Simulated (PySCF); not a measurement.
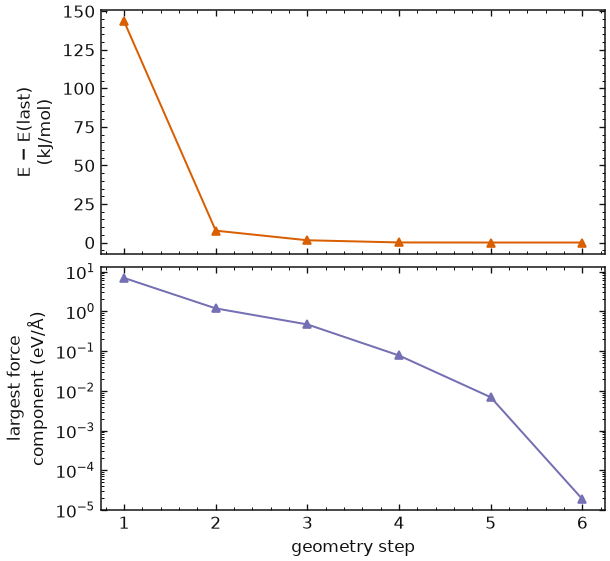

History of a geometry optimisation. The run: PtSe₂ molecule (charge +1), multiplicity 6, by UKS-based PBE0, Pt def2-SVP with ECP60, Se def2-SVP; non-relativistic Hamiltonian with scalar-relativistic core potentials; density fitting (PySCF). The start has point group D∞h, which is kept. A held symmetry can leave a saddle point.

The optimisation met its thresholds at geometry 6, counting the start as the first. The energy fell by about 140 kJ/mol from the first step to the last. The largest force component goes from about 6.9 eV/Å at the start to 1.9 × 10⁻⁵ eV/Å at the end.

The PySCF run behind this (3 atoms in its input) took 14 s (wall time) on 4 threads (processor not recorded).
